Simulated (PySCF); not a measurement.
# UB2PLYP/SBKJC (core potential) run of SiH3 (silyl radical)

Aim: the energy change on altering one bond length of SiH3 (silyl radical) at UB2PLYP/SBKJC (core potential), from 2 runs. Input form: a Python script.

The results are computed with PySCF 2.14.0.

**1. The system as given**

SiH3 has 4 atoms, charge 0, and is taken as a doublet. As SMILES, `[SiH3]`. Geometry: relaxed at GFN2-xTB.

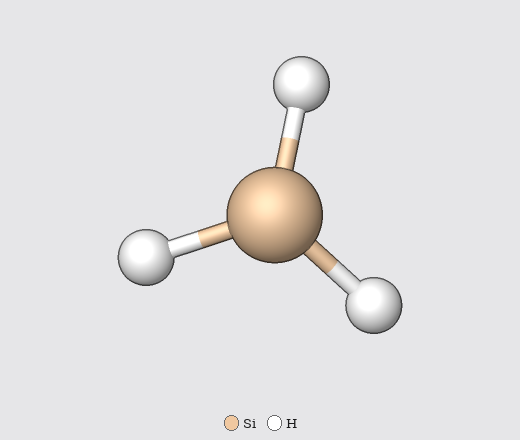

Viewed from a chosen angle; silicon light orange, hydrogen white.

**2. The energy at UB2PLYP/SBKJC (core potential)**

The input, job.py:

```python
# [SiH3]
from pyscf import gto, dft, mp

system = gto.M(
    atom='''
Si     0.390342    -0.035716    -0.217489
H      1.109477     1.250583     2.089357
H     -0.368421    -2.648621     0.081995
H     -1.131398     1.433754    -1.953863
''',
    ecp={'Si': 'sbkjc'},
    verbose=3,
    spin=1,
    max_memory=1860,
    unit='bohr',
    basis='sbkjc',
    charge=0,
)

calc0 = dft.UKS(system, xc='0.53*HF + 0.47*B88, 0.73*LYP')
calc0.grids.level = 5
calc0.conv_tol = 1e-10
calc0.kernel()
if not calc0.converged:
    calc0 = calc0.newton().run(calc0.mo_coeff, calc0.mo_occ)

pt = mp.MP2(calc0).run()
e_final = calc0.e_tot + 0.27 * pt.e_corr
print('PT2 part  %.8f' % (0.27 * pt.e_corr))
print('Final energy', e_final)
```

Command:

```
$ OMP_NUM_THREADS=1 python job.py
```

The program printed:

```text
WARN: HOMO -0.0786252307826161 >= LUMO -0.0786252307826159

converged SCF energy = -5.49340185662453  <S^2> = 0.75316743  2S+1 = 2.0031649
E(UMP2) = -5.54778122085758  E_corr = -0.0543793642330538
E(SCS-UMP2) = -5.55574306353239  E_corr = -0.0623412069078562
PT2 part  -0.01468243
Final energy -5.508084284967455
```

It took 3.3 s on 1 thread of Intel Xeon Platinum 8259CL at 2.50GHz (Skylake/Cascade Lake), shared host; peak memory 0.17 GiB.

**3. The distorted shape, same level**

The input, job.py:

```python
from pyscf import gto, dft, mp

mol = gto.Mole()
mol.atom = '''
Si   0.850750  -0.640963   0.619961
H    1.231300   0.039717   1.840691
H    0.449230  -2.023653   0.778441
H   -0.598710   0.758710  -1.033940
'''
mol.max_memory = 1860
mol.verbose = 3
mol.ecp = {'Si': 'sbkjc'}
mol.spin = 1
mol.basis = 'sbkjc'
mol.build()

mf = dft.UKS(mol)
mf.xc = '0.53*HF + 0.47*B88, 0.73*LYP'
mf.grids.level = 5
mf.conv_tol = 1e-10
mf.kernel()
if not mf.converged:
    mf = mf.newton().run(mf.mo_coeff, mf.mo_occ)

pt = mp.MP2(mf).run()
energy = mf.e_tot + 0.27 * pt.e_corr
print('PT2 part  %.8f' % (0.27 * pt.e_corr))
print('Final energy', energy)
```

Command:

```
$ OMP_NUM_THREADS=1 python job.py
```

The program printed:

```text
WARN: HOMO -0.0941325183179263 >= LUMO -0.0941325183179264

converged SCF energy = -5.38109764355326  <S^2> = 0.75759538  2S+1 = 2.007581
E(UMP2) = -5.46346880676887  E_corr = -0.0823711632156095
E(SCS-UMP2) = -5.47653337648093  E_corr = -0.0954357329276714
PT2 part  -0.02224021
Final energy -5.4033378576214774
```

It took 4.5 s on 1 thread of Intel Xeon Platinum 8259CL at 2.50GHz (Skylake/Cascade Lake), shared host; peak memory 0.18 GiB.

**4. What came out**

Level: UB2PLYP/SBKJC (core potential).

| quantity | value |
| --- | --- |
| first shape: total energy | -5.50808 Eh |
| first shape: dipole moment (SCF part) | 0.36 D |
| first shape: HOMO energy (SCF part's orbitals) (highest over α and β) | -6.78 eV |
| first shape: LUMO energy (SCF part's orbitals) (lowest over α and β) | -1.04 eV |
| first shape: ⟨S²⟩ | 0.753 |
| distorted shape: total energy | -5.40334 Eh |
| distorted shape: dipole moment (SCF part) | 1.70 D |
| distorted shape: HOMO energy (SCF part's orbitals) (highest over α and β) | -6.97 eV |
| distorted shape: LUMO energy (SCF part's orbitals) (lowest over α and β) | -1.76 eV |
| distorted shape: ⟨S²⟩ | 0.758 |
| energy change with the Si1–H4 bond stretched from 1.448 to 2.607 Å | 2.850 eV |

With the Si1–H4 bond stretched from 1.448 to 2.607 Å the energy rises by 2.85 eV (66 kcal/mol). The first shape isn't relaxed at this level, so the change isn't measured from a minimum.
